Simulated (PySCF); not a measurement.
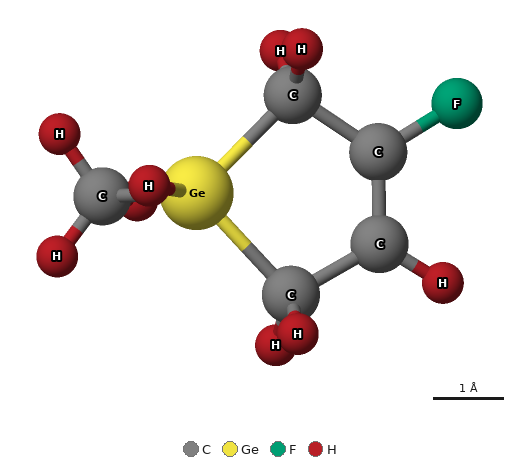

Figure 1. The input geometry (ball-and-stick view, seen at an oblique angle). Sticks mark near contacts. Bond lengths as drawn: C–C 1.32 to 1.50 Å, C–F 1.36 Å, C–Ge 1.98 to 2.00 Å, C–H 1.08 to 1.09 Å and Ge–H 1.52 Å.

**NMR shielding calculation, with input and output: C₅H₉FGe**

The run: NMR shielding calculation of C₅H₉FGe, SMILES [CH3][Ge@H]1[CH2]C=C(F)[CH2]1. Method and program: GIAO HCTH407/aug-cc-pVDZ NMR shielding, non-relativistic, IEF-PCM tetrahydrofuran (PySCF 2.14.0).

The geometry comes from this level: GFN2-xTB. It belongs to a series of runs on one base structure; here: solvent tetrahydrofuran; HCTH407/aug-cc-pVDZ; conv 1e-08; level_shift 0.1. Figures and captions count atoms from 1; the log counts them from 0 in places.

**Input**
```
{"job": {"kind": "nmr", "xc": "HCTH407", "basis": "aug-cc-pVDZ", "solvent": "tetrahydrofuran", "pop": true, "scf": {"conv": 1e-08, "level_shift": 0.1}}, "charge": 0, "multiplicity": 1}
C      2.333302    -0.333636     0.411696
Ge     0.740563     0.121883    -0.669879
C     -0.694659    -1.264540    -0.635832
C     -1.816772    -0.583416     0.082530
C     -1.670156     0.676817     0.452235
F     -2.662918     1.330703     1.106805
C     -0.436936     1.473790     0.192277
H      3.011463     0.511740     0.478891
H      2.872014    -1.169753    -0.023969
H      2.024332    -0.608798     1.416580
H      1.152466     0.530169    -2.069655
H     -1.018579    -1.577868    -1.629154
H     -0.398788    -2.169640    -0.102447
H     -2.726168    -1.127527     0.288399
H     -0.044083     1.868785     1.130184
H     -0.672680     2.330238    -0.440073
```

The first line tells a small driver script what to run in PySCF; the rest is the geometry in Å.

Hardware: 1 CPU thread, shared host.

Launched with:
```bash
OMP_NUM_THREADS=1 python <driver script> task.json out
```

**What the program printed**
```
final grid: 129032 points
cycle   1  E = -2373.7807037958  dE =  1.988e-02  |g| = 6.552e-01  |ddm| = 1.362e+01
cycle   2  E = -2373.7298429015  dE =  5.086e-02  |g| = 8.511e-01  |ddm| = 3.524e+00
cycle   3  E = -2373.8757102615  dE = -1.459e-01  |g| = 1.271e-01  |ddm| = 1.679e+00
cycle   4  E = -2373.8803532416  dE = -4.643e-03  |g| = 3.076e-02  |ddm| = 4.437e-01
cycle   5  E = -2373.8805008343  dE = -1.476e-04  |g| = 1.189e-02  |ddm| = 9.902e-02
cycle   6  E = -2373.8805310244  dE = -3.019e-05  |g| = 4.198e-03  |ddm| = 4.231e-02
cycle   7  E = -2373.8805348061  dE = -3.782e-06  |g| = 1.208e-03  |ddm| = 1.180e-02
cycle   8  E = -2373.8805351698  dE = -3.636e-07  |g| = 3.246e-04  |ddm| = 3.741e-03
cycle   9  E = -2373.8805351978  dE = -2.799e-08  |g| = 5.089e-05  |ddm| = 1.147e-03
cycle  10  E = -2373.8805351985  dE = -6.735e-10  |g| = 2.234e-05  |ddm| = 2.880e-04
level shift removed, Fock matrix diagonalised once more
converged SCF energy = -2373.8805351985

GIAO shielding tensors (ppm)
atom      isotropic    diamagn.    paramagn.     s11        s22        s33       span
  0 C      194.102     180.269      13.833    187.234    191.018    204.054     16.821
  1 Ge    1504.979    2747.845   -1242.866   1408.761   1549.093   1557.083    148.322
  2 C      173.689     247.050     -73.361    160.682    166.853    193.532     32.851
  3 C       92.969     200.919    -107.950     18.974    106.734    153.199    134.226
  4 C       34.963     231.765    -196.802    -39.600     55.997     88.493    128.093
  5 F      284.919     472.722    -187.803    182.230    308.277    364.251    182.021
  6 C      174.339     247.986     -73.647    158.976    171.597    192.445     33.469
  7 H       31.244      31.426      -0.182     26.280     28.366     39.085     12.804
  8 H       31.323      31.399      -0.076     26.448     28.329     39.191     12.743
  9 H       31.399      25.313       6.087     26.620     29.475     38.103     11.484
 10 H       26.740      21.349       5.391     20.656     21.429     38.135     17.479
 11 H       29.614      31.458      -1.844     24.934     27.244     36.664     11.730
 12 H       29.890      30.225      -0.335     25.381     28.067     36.222     10.841
 13 H       26.170      36.263     -10.092     23.855     26.862     27.794      3.939
 14 H       29.937      28.657       1.280     25.627     28.429     35.756     10.128
 15 H       29.645      29.520       0.125     25.223     27.423     36.288     11.066
```

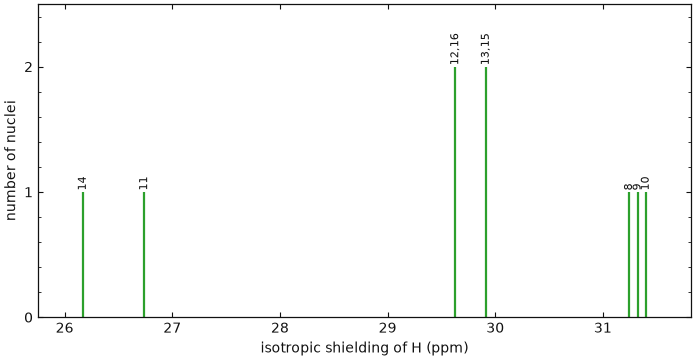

Figure 2. Isotropic shieldings of the hydrogen nuclei in this fixed geometry, labelled by atom number; shielding grows to the right, so chemical shift grows to the left. The least shielded is H14 (26.2 ppm), the most shielded H10 (31.4 ppm).

**Summary**

| quantity | value |
| --- | --- |
| outcome | converged |
| total energy | −2373.880535 hartree |
| HOMO | −5.83 eV |
| LUMO | −0.58 eV |
| dipole moment | 2.45 D |
| isotropic shielding, C | 35.0 to 194.1 ppm |
| isotropic shielding, Ge | 1505.0 ppm |
| isotropic shielding, F | 284.9 ppm |
| isotropic shielding, H | 26.2 to 31.4 ppm |
| wall time | 71 s |
| peak memory | 0.94 GiB |

**Remarks**

Settings chosen away from the usual ones: solvent tetrahydrofuran; HCTH407/aug-cc-pVDZ; conv 1e-08; level_shift 0.1. Spin–orbit coupling is left out, which matters for the heavy atoms.

Hardware used: one thread of Arm Neoverse N1. The machine was shared with other jobs.
